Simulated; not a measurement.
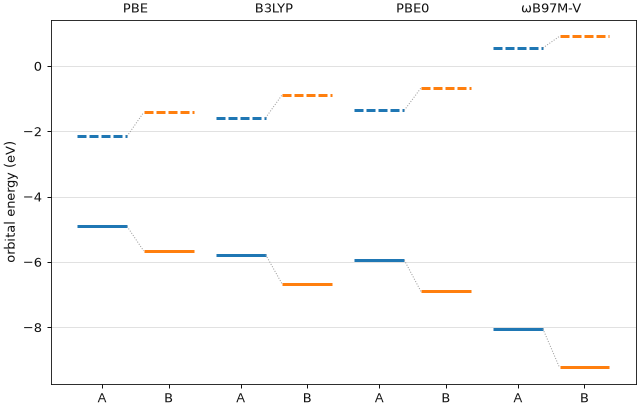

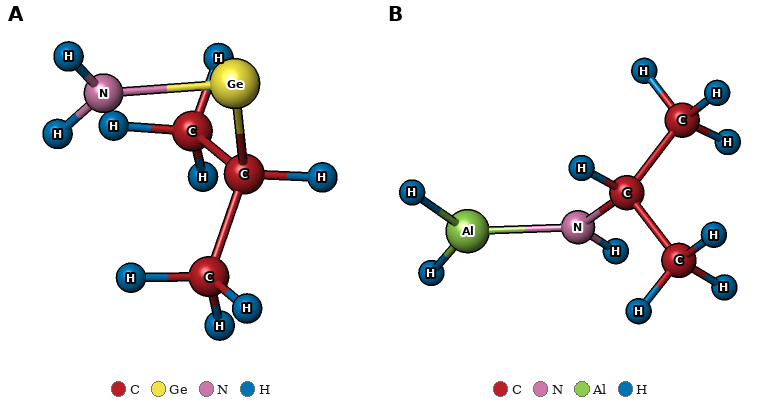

One change: A, C₃H₉GeN (SMILES C[CH](C)[Ge][NH2]), becomes B, C₃H₁₀AlN (SMILES CC(C)[NH][AlH2]). GeNH₂ (bound through Ge) on C is replaced by AlNH₃ (bound through N). HOMO (solid) and LUMO (dashed) computed in def2-TZVPP at PBE0-D4/def2-TZVP geometries, both minima by their frequencies, gas phase. Empty levels above zero depend strongly on the basis.

What does the change do to HOMO and LUMO?

PBE: the HOMO falls by 0.75 eV, the LUMO rises by 0.73 eV, and the separation goes from 2.76 to 4.24 eV. B3LYP: the HOMO falls by 0.90 eV, the LUMO rises by 0.71 eV, and the separation goes from 4.19 to 5.80 eV. PBE0: the HOMO falls by 0.96 eV, the LUMO rises by 0.68 eV, and the separation goes from 4.58 to 6.23 eV. ωB97M-V: the HOMO falls by 1.18 eV, the LUMO rises by 0.36 eV, and the separation goes from 8.60 to 10.14 eV.

Do the functionals agree on the effect?

They agree on the direction for both levels; the HOMO shift lies between −1.18 and −0.75 eV and the LUMO shift between 0.36 and 0.73 eV, while the separations themselves differ by up to 5.9 eV between functionals.

Note: one conformer of each flexible molecule.
